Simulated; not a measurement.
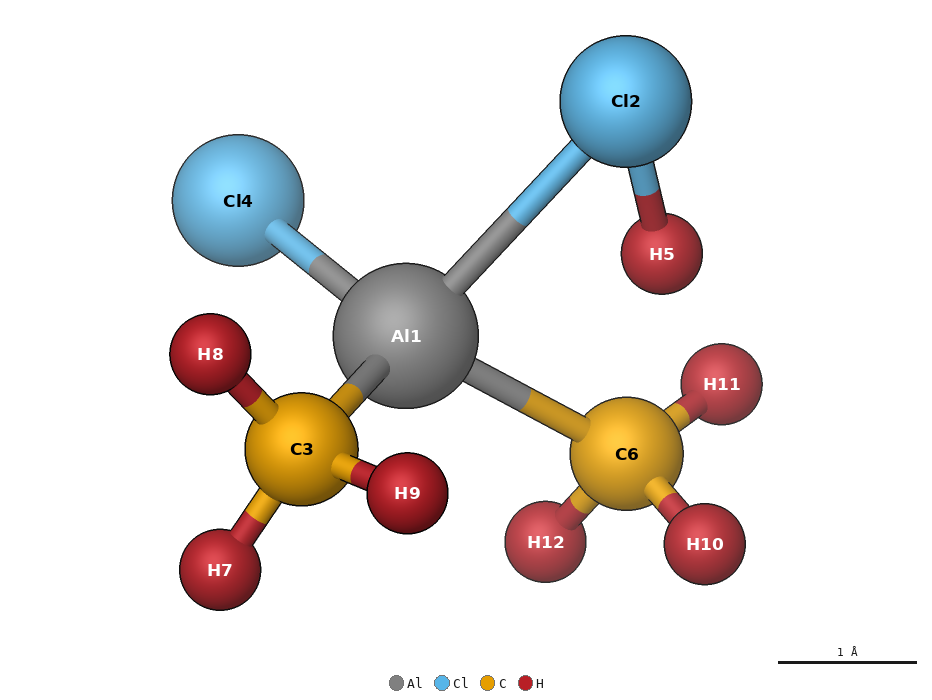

The view is orthographic, and the bar gives the scale. Computed geometry: PBE0-D4/def2-TZVP saddle-point search.

Reconstruct the coordinates (Å) as seen: x to the right, y up, z towards the viewer, origin at the mean of the atomic positions.

```xyz
12
C2H7AlCl2
Al  -0.49   0.40  -0.20
Cl   1.12   2.11   0.57
C   -1.25  -0.43   1.38
Cl  -1.71   1.38  -1.61
H    1.38   1.00  -0.26
C    1.12  -0.46  -1.07
H   -1.84  -1.31   1.11
H   -1.91   0.26   1.90
H   -0.47  -0.75   2.08
H    1.69  -1.12  -0.41
H    1.82   0.04  -1.75
H    0.53  -1.11  -1.74
```

Cost: the run behind this (12 atoms in its input) took 45 s of wall time on 8 threads of Intel Xeon Platinum 8488C. The host was shared, and the program was a development build.
